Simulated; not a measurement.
# Os: single-point calculation

The run: single-point calculation of Os (slab, 5 atoms in the cell). Method and program: DFT, LDA, all-electron PAW with datasets made for the crystal, scalar-relativistic, no spin polarisation.

It belongs to a series of runs on one base structure; here: crystal datasets. Figures and captions count atoms from 1; the log counts them from 0 in places.

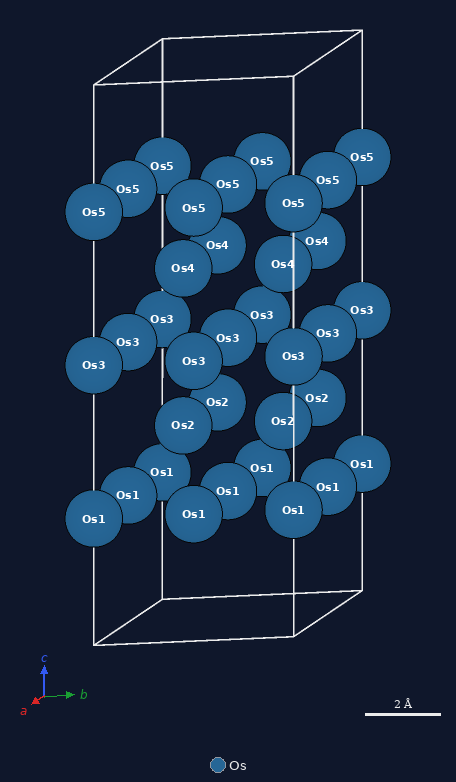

**Figure 1.** The structure (spheres-only view of the 2 × 2 repeat of the cell, with the vacuum cut short, seen slightly off an axis; atoms are numbered from 1 in the order of the input). An atom can appear more than once, as a periodic image.

## Input
```yaml
crystal:
  lattice:
    - [2.7156192245, 0.0, 0.0]
    - [-1.3578096122, 2.3517952354, 0.0]
    - [0.0, 0.0, 24.5824]
  atoms:
    - { symbol: Os, position: [0.0, 0.0, 0.3280289655] }
    - { symbol: Os, position: [0.3333333333, 0.6666666667, 0.411918714] }
    - { symbol: Os, position: [0.0, 0.0, 0.5000000025] }
    - { symbol: Os, position: [0.3333333333, 0.6666666667, 0.5880812825] }
    - { symbol: Os, position: [0.0, 0.0, 0.6719710352] }
kpoints:
  mp_grid: { grid: [15, 15, 1] }
scf:
  occupations: { method: fermi_dirac, width: 0.1 }
hamiltonian:
  xc: lda
  pseudopotentials: { kind: all_electron, datasets: crystal }
output:
  forces: true
  stress: true
  eigenvalues: true
efield:
  axis: 3
  amplitude: 0
  dipole_correction: true
```

Hardware: 2 threads of AMD EPYC (Zen 2), 64 GiB of memory available, shared host.

Command:
```bash
dft run input.yaml --threads 2 --pin off --max-ram 4096MiB --backend cpu --events-out ev --progress --plain --runs-dir out
```

## Log
```
hamiltonian.pseudopotentials.datasets: crystal makes datasets for this crystal and solves the spheres of its atoms anew in each pass: cutoff 360.0 eV, the density's 1440.0 eV; recipe 41dc7bbf48ab.33, for an error of 0.50 meV an atom under PBE, 2.5 meV for the cell; an energy difference from a run of another recipe may be off by several times the error for the cell, under r2SCAN by more, where some 0.1 meV an atom stays at smaller errors; Os in spheres of 1.291 Å, 8 of its electrons in bands, 22 on its site; only band paths and densities of states list, in semicore columns, the levels of the semicore shells that are solved separately: 4f of Os, 5s of Os, 5p of Os
band count auto-derived: 31 (N_el = 40.0; filled up to band 20; 25 by the electrons, moments and atoms)
Engine: dft, x86_64-unknown-linux-gnu
Pseudopotentials: kind: all_electron
Pseudopotential: Os, paw, valence charge 30, recommended cutoff 360 eV (normal), crystal/all_electron/lda/scalar/gaussian/Os, Koelling and Harmon's equation, gaussian nucleus
Functional definition: SPW92
  exchange = slater_x
  correlation = pw_c
Crystal: 5 atoms, lattice volume = 156.997 Å³
Basis set: ecut = 360 eV, 2459 PW (Γ)
Bands: 31, of which v1, the nominal top of the filled ones, is band 20 counted from 1 (19 counted from 0)
Symmetry: 6 space group operations
k-points: 27 of 225 (time reversal used)
Non-local potential: Os, projectors of the file, l = 0: 1, l = 1: 1, l = 2: 2
PAW form: soft (Blöchl's): semilocal exchange-correlation on the pseudo side does not see the compensation charge
PAW one-centre angular grid: Os, 590 points (default); XC on its mesh's 1797 points in the sphere
Initial density: superposition of atomic densities (neutral atoms: chi_scale 0, normalization atom)
Initial wavefunctions: pseudopotential atomic-orbital guess
Functional: x = slater, c = lda
iter 1 solved again at ethr=2.95e-2 eV; its pass at ethr=1.00e-1 eV (dr2=1.18e1 eV) is discarded
SCF iter   1: F=—  HF=-2345801.742525 eV  |F-HF|=—  |Δ(HF+E_count)|=         —  Δρ=8.82e-2  dr2=1.27e1  ethr=2.95e-2  p=0.000 e·Å  D=3.22e-13 V/Å  ΔV_dip=-0.00 eV  dr2_dipole=5.42e-9  V_vac-E_F(+/−)=5.36/5.36 eV  ⟨swp⟩=2.1  Hψ=4758  notcnv=0
efield: sawtooth ramp at fractional position 0.9500 (placed from the atoms, in the widest stretch of the axis that holds none; the zero of the levels goes with the place), width 0.1000; the density the first Hamiltonian is built on has a dipole p = 0.000 e·Å; the dipole correction subtracts the counter field D = 3.22e-13 V/Å, which shifts the + side's vacuum level by -0.00 eV against the − side's; the planar-averaged density in the ramp window peaks in size at 8.7e-7 e/Å³
preconditioner: auto → LDOS  [metal: Δε(μ)=0.024 eV  Ē_g=7.282 eV  σ=0.100 eV  W_gap=0.06  n_scr=16 (ndim 8)  ℏωp=18.7 eV  f_vac=0.484  D(μ)=4.29/eV (n_scr^D=16)  β→1.0]
SCF iter   2: F=—  HF=-2345798.125653 eV  |F-HF|=—  |Δ(HF+E_count)|=    3.62e0  Δρ=3.31e-2  dr2=4.46e0  ethr=2.95e-2  p=0.000 e·Å  D=1.08e-5 V/Å  ΔV_dip=-0.00 eV  dr2_dipole=1.81e-7  V_vac-E_F(+/−)=4.67/4.67 eV  ⟨swp⟩=3.7  Hψ=2435  notcnv=0  defer=12
iter 3 solved again at ethr=1.07e-3 eV; its pass at ethr=1.11e-2 eV (dr2=4.27e-1 eV) is discarded
SCF iter   3: F=—  HF=-2345797.554193 eV  |F-HF|=—  |Δ(HF+E_count)|=   5.71e-1  Δρ=1.30e-2  dr2=5.14e-1  ethr=1.07e-3  p=0.000 e·Å  D=3.44e-6 V/Å  ΔV_dip=-0.00 eV  dr2_dipole=1.16e-8  V_vac-E_F(+/−)=5.45/5.45 eV  ⟨swp⟩=3.4  Hψ=4103  notcnv=0  defer=4
eigensolver tolerance schedule calibrated: the retry pair's looser diagonalisation under-reported the residual by θ = 0.17 (0.17/decade); ethr = c·dr2/N_el runs at the constant in force after the calibration composes with the one it found (an armed cap, an earlier calibration), c = 3.6e-2
SCF iter   4: F=—  HF=-2345797.418311 eV  |F-HF|=—  |Δ(HF+E_count)|=   1.36e-1  Δρ=2.90e-3  dr2=2.80e-2  ethr=4.60e-4  p=0.000 e·Å  D=5.26e-6 V/Å  ΔV_dip=-0.00 eV  dr2_dipole=4.09e-9  V_vac-E_F(+/−)=5.43/5.43 eV  ⟨swp⟩=3.4  Hψ=2371  notcnv=0  defer=1
SCF iter   5: F=—  HF=-2345797.419086 eV  |F-HF|=—  |Δ(HF+E_count)|=   7.75e-4  Δρ=1.02e-3  dr2=6.91e-3  ethr=2.50e-5  p=0.000 e·Å  D=4.10e-6 V/Å  ΔV_dip=-0.00 eV  dr2_dipole=5.19e-9  V_vac-E_F(+/−)=5.52/5.52 eV  ⟨swp⟩=3.0  Hψ=1842  notcnv=0  defer=1
SCF iter   6: F=—  HF=-2345797.418669 eV  |F-HF|=—  |Δ(HF+E_count)|=   4.17e-4  Δρ=2.54e-4  dr2=2.80e-4  ethr=6.18e-6  p=0.000 e·Å  D=2.43e-6 V/Å  ΔV_dip=-0.00 eV  dr2_dipole=1.23e-9  V_vac-E_F(+/−)=5.57/5.57 eV  ⟨swp⟩=3.0  Hψ=1894  notcnv=0
SCF iter   7: F=—  HF=-2345797.418664 eV  |F-HF|=—  |Δ(HF+E_count)|=   4.73e-6  Δρ=1.12e-4  dr2=5.82e-5  ethr=2.50e-7  p=0.000 e·Å  D=9.02e-7 V/Å  ΔV_dip=-0.00 eV  dr2_dipole=3.61e-11  V_vac-E_F(+/−)=5.59/5.59 eV  ⟨swp⟩=3.1  Hψ=1861  notcnv=0
SCF iter   8: F=—  HF=-2345797.418656 eV  |F-HF|=—  |Δ(HF+E_count)|=   8.40e-6  Δρ=3.72e-5  dr2=7.70e-6  ethr=5.20e-8  p=0.000 e·Å  D=4.35e-7 V/Å  ΔV_dip=-0.00 eV  dr2_dipole=1.01e-12  V_vac-E_F(+/−)=5.60/5.60 eV  ⟨swp⟩=3.0  Hψ=1575  notcnv=0
SCF iter   9: F=—  HF=-2345797.418658 eV  |F-HF|=—  |Δ(HF+E_count)|=   1.72e-6  Δρ=1.52e-5  dr2=2.15e-6  ethr=6.89e-9  p=0.000 e·Å  D=3.92e-8 V/Å  ΔV_dip=-0.00 eV  dr2_dipole=3.29e-12  V_vac-E_F(+/−)=5.61/5.61 eV  ⟨swp⟩=3.1  Hψ=1577  notcnv=0
SCF iter  10: F=-2345797.418658 eV  HF=-2345797.418658 eV  |F-HF|=6.01e-8  |Δ(HF+E_count)|=   4.38e-8  Δρ=4.08e-6  dr2=9.84e-8  ethr=1.92e-9  p=0.000 e·Å  D=7.78e-8 V/Å  ΔV_dip=-0.00 eV  dr2_dipole=6.61e-13  V_vac-E_F(+/−)=5.61/5.61 eV  ⟨swp⟩=2.0  Hψ=1443  notcnv=0
SCF 1 converged in 10 iterations: F = -2345797.418660 eV  dr2 = 9.84e-8
  Residual-converged pass: ⟨swp⟩=4.0  Hψ=2036  notcnv=0  max |occ|·‖R‖ = 6.5e-6 eV (tolerance 6.7e-6 eV)  dr2=9.13e-8  dr2_onsite=1.19e-8  max |Δocc| = 1.6e-9
  greatest PAW one-centre occupation: 0.550 electrons in one spin orbital (limit 2), on the Os atom at site 2 (counted from 0), in its partial waves of l = 2
```

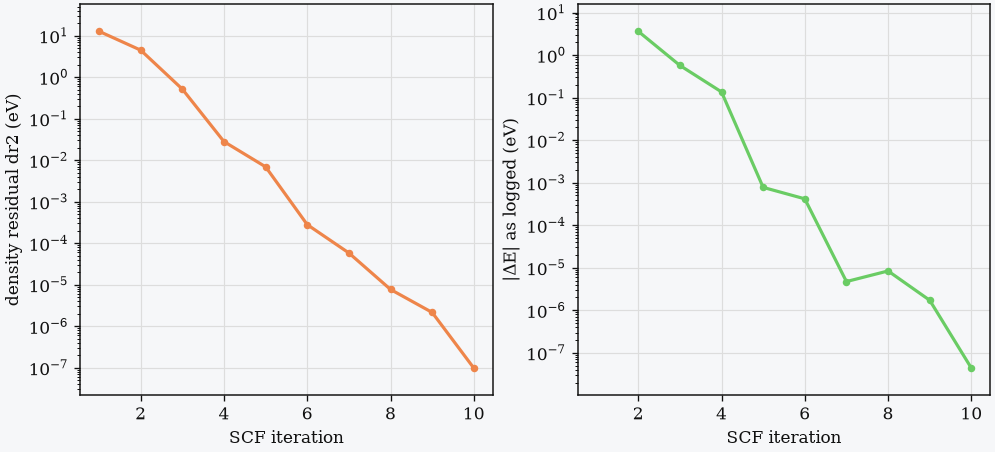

**Figure 2.** Convergence of the self-consistent field: density residual dr2 and size of the energy change against the SCF iteration. The residual falls at every step.

```
SCF converged after 10 iterations
Free energy (F): -2345797.418660 eV
Harris-Foulkes:  -2345797.418660 eV  (|F-HF|=6.01e-8)
Internal energy: -2345797.268881 eV  (E = F + TS)
E sigma→0 (E₀):  -2345797.343770 eV
Entropy (-TS):   -0.149779 eV (-29.956 meV/atom)
Past the cutoff: the bands carry plane waves up to 1.75 times it, of which those up to 1.5 times it add -0.000593 eV an atom, each by itself; the spheres take 0.000142 eV an atom off the energy for waves past 1.75 times it
By the cutoff:   a pressure is off by up to 0.005 GPa (1.2 times the spheres' own share and the shells' term, over an atom's volume, and 0.004 GPa: a bound that held against runs at twice the plane waves)
Past the cutoffs: a stress includes 0.0017 GPa for waves and charges beyond them, in addition to the slope of what the spheres take
In the spheres:  the bands' charges fall short by 1.7e-7 e at most (sound up to 1e-3), those of shells solved beside the bands by 4.1e-8 e (sound up to 5e-4)
Fermi energy:    11.377459 eV
Dipole field:    D = -0.000001 V/Å  (p = -0.000001 e·Å, saw-weighted, corrected)
Work function:   Φ+ = 5.6078 eV   Φ− = 5.6078 eV
Levels:          The Fermi level and band energies are counted from a zero that moves with the ramp; work functions are not
--- Per-component energies (eV) ---
  E_band       = 297.057190
  E_kinetic    = 928.564494
  E_local      = -450220.004767  (includes V_loc(G=0)·N_el)
  E_nonlocal   = 17.800033
  E_hartree    = 225515.316088
  E_xc         = -661.935935
  E_vxc        = -656.262466  (∫ρ·V_xc dr)
  E_paw        = -2405592.957382  (= ΣΔE_a)
  E_vpaw       = -107140.185420  (= ΣTr[D̂ρ^β])
  E_efield     = 0.000000  (sawtooth field / dipole correction)
  E_vefield    = -0.000000  (∫n·V_field dr)
  E_ewald      = 177879.605783
  E_smearing   = -0.149779  (= −TS)
  E_closure    = 106336.342806  (closes the sum)
  Σ components = -2345797.418660   (vs F -2345797.418660, Δ=0.00e0)
  The terms above E_closure are by the made datasets' own strengths, without shells solved beside the bands.
--- Forces (eV/Å), atoms counted from 1 ---
  atom   1  Os    -0.00000000     0.00000000    -0.00265164
  atom   2  Os    -0.00000000     0.00000000     0.00811986
  atom   3  Os     0.00000000    -0.00000000     0.00000710
  atom   4  Os     0.00000000     0.00000000    -0.00813136
  atom   5  Os    -0.00000000     0.00000000     0.00266209
  max |Σ_I F_I| component: 6.05e-6 eV/Å
--- Stress (GPa, compression-positive) ---
       -4.669895      -0.000000       0.000000
       -0.000000      -4.669895       0.000000
        0.000000       0.000000      -0.015307
  P = ⅓ Tr σ = -3.1184 GPa (-31.184 kbar)
  It holds what live shells' own plane waves past their cutoff add
--- Band table (eV; the first three rows and the last of 27) ---
  k-point 0: bands = ["0.5735", "1.6483", "3.0495", "3.4876", "3.6040", "7.8554", "7.8651", "7.8651", "7.9106", "7.9106", "8.1622", "8.2948", "8.2948", "8.6018", "8.6886", "8.6886", "9.0371", "9.0371", "9.0473", "10.2789", "10.2789", "10.9999", "11.2420", "11.2420", "11.7662", "12.3988", "12.3988", "13.0992"]
  k-point 1: bands = ["0.7564", "1.8248", "3.2276", "3.6594", "3.7882", "7.5758", "7.6370", "7.6955", "8.0018", "8.0402", "8.0448", "8.3247", "8.4086", "8.4298", "8.6723", "8.7788", "8.9955", "9.1818", "9.2271", "10.1437", "10.2187", "10.6552", "11.1422", "11.1900", "11.3212", "12.3655", "12.5347", "13.1239"]
  k-point 2: bands = ["1.2773", "2.3164", "3.7115", "4.1217", "4.2949", "7.0870", "7.0895", "7.2464", "7.6145", "8.1195", "8.1353", "8.3832", "8.3988", "8.5429", "8.8304", "8.9462", "9.1589", "9.2057", "9.6012", "9.6702", "10.1588", "10.1985", "10.7612", "11.1112", "11.4873", "12.2830", "12.8997", "13.1745"]
  k-point 26: bands = ["4.8115", "5.4259", "5.4794", "5.4846", "5.7006", "6.2635", "6.3030", "6.3177", "6.5750", "7.6455", "8.0035", "8.0103", "8.7131", "8.7266", "8.7749", "8.7774", "9.8353", "10.0597", "11.3624", "12.3652", "12.4204", "12.7737", "12.8895", "13.0416", "13.0803", "17.0205", "17.1507", "17.8057"]
```

## Key numbers

| quantity | value |
| --- | --- |
| outcome | converged |
| electrons in bands (core shells apart) | 40 |
| free energy | −2345797.4187 eV |
| Fermi energy | 11.377 eV |
| largest force (length of the vector) | 0.008 eV/Å |
| wall time | 43 s (CPU time 85 s) |
| peak memory | 1.4 GiB |

## Notes

Spin–orbit coupling is left out, which matters for Os.
